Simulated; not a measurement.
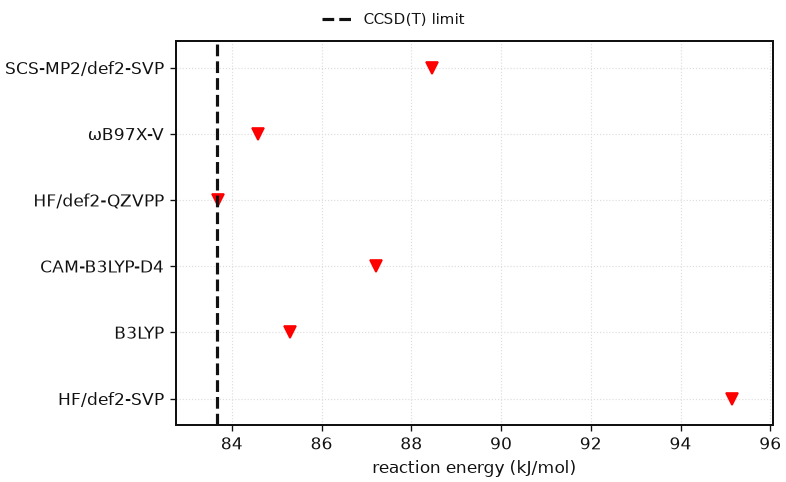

Electronic reaction energy of CH₄BF₂Sb (FB(F)[CH2][SbH2]) + H₂S (S) → CH₅SSb (S[CH2][SbH2]) + BHF₂ (FBF) (SMILES in brackets) at several levels (functionals in def2-TZVPP unless a basis is named), isolated molecules at PBE0-D4 triple-zeta geometries, minima by their frequencies, no zero-point or thermal terms. The line is frozen-core CCSD(T) at the basis limit (MP2 extrapolated from triple and quadruple zeta, plus CCSD(T) less MP2 in a smaller set). No dispersion term is added to B3LYP. The distance of SCS-MP2/def2-SVP and HF/def2-SVP to the limit includes basis error. Core potentials past Kr.

**What do zero-point energy and temperature add?**

Zero-point change 4.9 kJ/mol; at 298.15 K and 1 bar the CCSD(T) limit plus thermal terms gives an enthalpy of reaction of 86.6 and a free energy of 83.8 kJ/mol (harmonic PBE0-D4 modes, ideal gas).

**Give the values.**

```tsv
level	kJ/mol	less CCSD(T) limit
SCS-MP2/def2-SVP	88.5	4.8
ωB97X-V	84.6	0.9
HF/def2-QZVPP	83.7	0.0
CAM-B3LYP-D4	87.2	3.6
B3LYP	85.3	1.6
HF/def2-SVP	95.1	11.5
CCSD(T) limit	83.7	0.0
```

Known limits of this run: outer-core shells are correlated without core-valence functions, which makes the correlated values less sure; spin-orbit coupling is left out, and with Sb it can shift these values; one conformer of each flexible molecule.
